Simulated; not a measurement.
## Yb$_{3}$Lu: single-point calculation

- system: Yb$_{3}$Lu (defect cell, 4 atoms in the cell)
- method: DFT, LDA, PAW with the program's default frozen-core files, scalar-relativistic, no spin polarisation

It belongs to a series of runs on one base structure; here: atom 1 (Yb) replaced by Lu, PAW files.

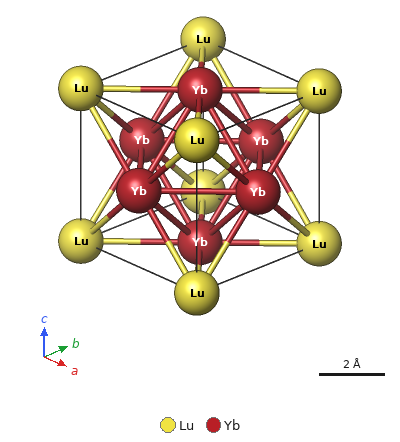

Figure 1. The structure as given in the input (ball-and-stick view of the cell of the calculation, seen at an oblique angle).

Input file
```yaml
crystal:
  lattice:
    - [5.2231707614, 0.0, 0.0]
    - [0.0, 5.2231707614, 0.0]
    - [0.0, 0.0, 5.2231707614]
  atoms:
    - { symbol: Lu, position: [0.0, 0.0, 0.0] }
    - { symbol: Yb, position: [0.5, 0.5, 0.0] }
    - { symbol: Yb, position: [0.5, 0.0, 0.5] }
    - { symbol: Yb, position: [0.0, 0.5, 0.5] }
kpoints:
  mp_grid: { grid: [5, 5, 5] }
scf:
  occupations: { method: fermi_dirac, width: 0.0816 }
hamiltonian:
  xc: lda
  pseudopotentials: { kind: paw }
output:
  forces: true
  stress: true
  eigenvalues: true
```

Machine: 1 thread of Arm Neoverse V1, 24 GiB of memory available, shared host.

Run as:
```bash
dft run input.yaml --threads 1 --pin off --max-ram 3072MiB --backend cpu --events-out ev --progress --plain --runs-dir out
```

Log
```
Engine: dft, aarch64-unknown-linux-gnu
Pseudopotentials: kind: paw
Pseudopotential: Lu, paw, valence charge 25, recommended cutoff 420 eV (normal), Lu.paw
Pseudopotential: Yb, paw, valence charge 24, recommended cutoff 420 eV (normal), Yb.paw
Functional definition: SPW92
  exchange = slater_x
  correlation = pw_c
Crystal: 4 atoms, lattice volume = 142.496 Å³
Basis set: ecut = 420 eV, 2801 PW (Γ)
Bands: 59, of which v1, the nominal top of the filled ones, is band 49 counted from 1 (48 counted from 0)
Symmetry: 48 space group operations
Space group: Pm-3m (ITA 221), of the structure as read, at distance tolerance 5.2e-5 Å
k-points: 10 of 125
Non-local potential: Lu, projectors of the file, l = 0: 3, l = 1: 2, l = 2: 2, l = 3: 3
Non-local potential: Yb, projectors of the file, l = 0: 3, l = 1: 2, l = 2: 2, l = 3: 3
PAW form: soft (Blöchl's): semilocal exchange-correlation on the pseudo side does not see the compensation charge
PAW frozen core: Lu, regenerated for the run's functional, and the local potential with it (the file was generated under x = pbe(κ = 0.804, μ = 0.2195149727645171), c = pbe(β = 0.06672455060314922))
PAW frozen core: Yb, regenerated for the run's functional, and the local potential with it (the file was generated under x = pbe(κ = 0.804, μ = 0.2195149727645171), c = pbe(β = 0.06672455060314922))
PAW one-centre angular grid: Lu, 590 points (default); XC on 64 Gauss nodes
PAW one-centre angular grid: Yb, 590 points (default); XC on 64 Gauss nodes
Initial density: superposition of atomic densities (neutral atoms: chi_scale 0, normalization atom), corrected by the library's trained network
Initial wavefunctions: pseudopotential atomic-orbital guess
Functional: x = slater, c = lda
SCF iter   1: F=—  HF=-55174.439235 eV  |F-HF|=—  |Δ(HF+E_count)|=         —  Δρ=1.50e-2  dr2=2.97e-1  ethr=1.77e-3  ⟨swp⟩=6.7  Hψ=2364  notcnv=0
preconditioner: auto → Kerker (q_TF=auto, 2.559 Å⁻¹)  [metal: Δε(μ)=0.048 eV  Ē_g=9.817 eV  σ=0.082 eV  W_gap=0.14  n_scr=32 (ndim 8)  ℏωp=29.3 eV  f_vac=0.000  D(μ)=7.80/eV (n_scr^D=80)]
SCF iter   2: F=—  HF=-55174.406132 eV  |F-HF|=—  |Δ(HF+E_count)|=   3.31e-2  Δρ=4.11e-3  dr2=2.85e-2  ethr=3.06e-4  ⟨swp⟩=2.1  Hψ=1021  notcnv=0  defer=1
SCF iter   3: F=—  HF=-55174.403203 eV  |F-HF|=—  |Δ(HF+E_count)|=   2.93e-3  Δρ=1.92e-3  dr2=8.59e-3  ethr=2.94e-5  ⟨swp⟩=2.2  Hψ=826  notcnv=0  defer=1
SCF iter   4: F=—  HF=-55174.401390 eV  |F-HF|=—  |Δ(HF+E_count)|=   1.81e-3  Δρ=1.23e-3  dr2=2.92e-3  ethr=8.86e-6  ⟨swp⟩=2.9  Hψ=1027  notcnv=0  defer=1
SCF iter   5: F=—  HF=-55174.400424 eV  |F-HF|=—  |Δ(HF+E_count)|=   9.66e-4  Δρ=6.45e-4  dr2=8.10e-4  ethr=3.01e-6  ⟨swp⟩=2.8  Hψ=1116  notcnv=0  defer=1
SCF iter   6: F=—  HF=-55174.400362 eV  |F-HF|=—  |Δ(HF+E_count)|=   6.19e-5  Δρ=3.70e-4  dr2=2.06e-4  ethr=8.35e-7  ⟨swp⟩=2.0  Hψ=828  notcnv=0  defer=1
SCF iter   7: F=—  HF=-55174.400354 eV  |F-HF|=—  |Δ(HF+E_count)|=   8.31e-6  Δρ=1.07e-4  dr2=9.61e-6  ethr=2.12e-7  ⟨swp⟩=2.1  Hψ=749  notcnv=0  defer=1
SCF iter   8: F=—  HF=-55174.400362 eV  |F-HF|=—  |Δ(HF+E_count)|=   7.42e-6  Δρ=4.02e-5  dr2=2.25e-6  ethr=9.90e-9  ⟨swp⟩=2.2  Hψ=990  notcnv=0  defer=1
SCF iter   9: F=—  HF=-55174.400361 eV  |F-HF|=—  |Δ(HF+E_count)|=   1.53e-7  Δρ=9.07e-6  dr2=1.28e-7  ethr=2.32e-9  ⟨swp⟩=2.4  Hψ=1063  notcnv=0  defer=1
SCF iter  10: F=-55174.400361 eV  HF=-55174.400361 eV  |F-HF|=3.43e-8  |Δ(HF+E_count)|=   1.63e-8  Δρ=4.12e-6  dr2=1.82e-8  ethr=1.03e-10  ⟨swp⟩=8.9  Hψ=3203  notcnv=0
SCF 1 converged in 10 iterations: F = -55174.400361 eV  dr2 = 1.82e-8
  greatest PAW one-centre occupation: 0.998 electrons in one spin orbital (limit 2), on the Lu atom at site 0 (counted from 0), in its partial waves of l = 0
```

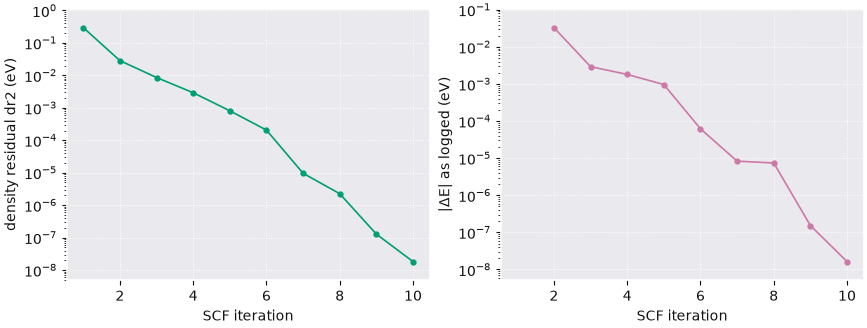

Figure 2. Convergence of the self-consistent field: density residual dr2 and size of the energy change against the SCF iteration. The residual falls at every step.

```
SCF converged after 10 iterations
Free energy (F): -55174.400361 eV
Harris-Foulkes:  -55174.400361 eV  (|F-HF|=3.43e-8)
Internal energy: -55174.179814 eV  (E = F + TS)
E sigma→0 (E₀):  -55174.290088 eV
Entropy (-TS):   -0.220547 eV (-55.137 meV/atom)
Fermi energy:    10.514628 eV
--- Per-component energies (eV) ---
  E_band       = -118.163573
  E_kinetic    = 1476.423347
  E_local      = -26049.779146  (includes V_loc(G=0)·N_el)
  E_nonlocal   = 2266.588780
  E_hartree    = 11184.659448
  E_xc         = -696.759840
  E_vxc        = -859.815672  (∫ρ·V_xc dr)
  E_paw        = -28495.741645  (= ΣΔE_a)
  E_vpaw       = 679.083767  (= ΣTr[D̂ρ^β])
  E_aug_tail   = 0.000032  (compensation charges beyond the density's cutoff)
  E_ewald      = -14868.440720
  E_core_change = 8.869931  (= ΣΔE_core)
  E_smearing   = -0.220547  (= −TS)
  E_closure    = -0.000000  (closes the sum)
  Σ components = -55174.400361   (vs F -55174.400361, Δ=0.00e0)
--- Forces (eV/Å), atoms counted from 1 ---
  atom   1  Lu    -0.00000000    -0.00000000     0.00000000
  atom   2  Yb     0.00000000    -0.00000000     0.00000000
  atom   3  Yb     0.00000000    -0.00000000     0.00000000
  atom   4  Yb     0.00000000    -0.00000000    -0.00000000
  max |Σ_I F_I| component: 2.20e-28 eV/Å
--- Stress (GPa, compression-positive) ---
       -5.005475       0.000000       0.000000
        0.000000      -5.005475       0.000000
        0.000000       0.000000      -5.005475
  P = ⅓ Tr σ = -5.0055 GPa (-50.055 kbar)
--- Band table (eV; the first three rows and the last of 10) ---
  k-point 0: bands = ["-46.4616", "-41.1050", "-41.0877", "-41.0877", "-17.0999", "-17.0999", "-17.0999", "-13.5688", "-13.5688", "-13.5688", "-13.4157", "-13.4157", "-13.4157", "-13.3340", "-13.3340", "-13.3340", "4.7496", "4.7512", "4.7512", "4.7512", "4.7555", "4.7555", "4.7555", "5.2033", "9.1427", "9.1427", "9.1777", "9.9332", "9.9919", "9.9919", "9.9919", "10.0041", "10.0041", "10.0041", "10.0048", "10.0048", "10.0048", "10.0358", "10.0358", "10.0358", "10.0446", "10.0446", "10.0636", "10.0636", "10.0636", "10.0760", "10.0760", "10.0760", "10.3457", "10.3457", "10.3457", "12.1748", "12.1748", "12.1748", "13.0123", "13.0123", "13.0123", "14.8918", "14.8918"]
  k-point 1: bands = ["-46.4616", "-41.1036", "-41.0892", "-41.0877", "-17.0999", "-17.0996", "-17.0996", "-13.5569", "-13.5569", "-13.5489", "-13.4198", "-13.4198", "-13.4170", "-13.3591", "-13.3429", "-13.3429", "4.7493", "4.7502", "4.7511", "4.7511", "4.7543", "4.7555", "4.7555", "5.5117", "8.7755", "9.3878", "9.4355", "9.9246", "9.9835", "9.9937", "9.9937", "9.9999", "10.0051", "10.0051", "10.0081", "10.0083", "10.0083", "10.0083", "10.0313", "10.0313", "10.0445", "10.0497", "10.0529", "10.0529", "10.0658", "10.0670", "10.0670", "10.0838", "10.4832", "10.4832", "10.5550", "11.9245", "11.9245", "11.9843", "12.6565", "13.1892", "13.1892", "14.3997", "14.8453"]
  k-point 2: bands = ["-46.4616", "-41.1002", "-41.0925", "-41.0877", "-17.1000", "-17.0990", "-17.0990", "-13.5330", "-13.5330", "-13.4944", "-13.4310", "-13.4310", "-13.4219", "-13.4191", "-13.3574", "-13.3574", "4.7487", "4.7488", "4.7509", "4.7509", "4.7525", "4.7556", "4.7556", "6.3803", "7.6497", "9.8320", "9.8951", "9.9101", "9.9717", "9.9847", "9.9866", "9.9939", "9.9939", "10.0081", "10.0127", "10.0127", "10.0206", "10.0206", "10.0242", "10.0242", "10.0374", "10.0374", "10.0444", "10.0500", "10.0510", "10.0510", "10.2269", "10.2843", "10.8446", "10.8446", "11.0371", "11.3975", "11.3975", "11.9389", "12.2399", "13.1629", "13.5756", "13.6188", "13.6718"]
  k-point 9: bands = ["-46.4616", "-41.0945", "-41.0929", "-41.0929", "-17.1020", "-17.1020", "-17.1014", "-13.6405", "-13.5283", "-13.5255", "-13.5255", "-13.3667", "-13.3667", "-13.3430", "-13.3412", "-13.3412", "4.7485", "4.7515", "4.7515", "4.7520", "4.7541", "4.7541", "4.7541", "7.9592", "8.5080", "8.7061", "8.7061", "9.9449", "9.9515", "9.9624", "9.9624", "9.9802", "9.9802", "9.9807", "9.9979", "9.9979", "10.0089", "10.0089", "10.0126", "10.0449", "10.0449", "10.0505", "10.0764", "10.0764", "10.0843", "10.0853", "10.0853", "10.0962", "10.7453", "10.7453", "10.8525", "11.0612", "12.3081", "12.3081", "12.5097", "12.9015", "12.9015", "13.0963", "13.0963"]
```

Results in brief

- outcome: converged
- electrons treated: 97
- free energy: −55174.4004 eV
- Fermi energy: 10.515 eV
- pressure: −5.01 GPa
- largest force (length of the vector): under 0.001 eV/Å
- wall time: 7 s
- peak memory: 0.4 GiB
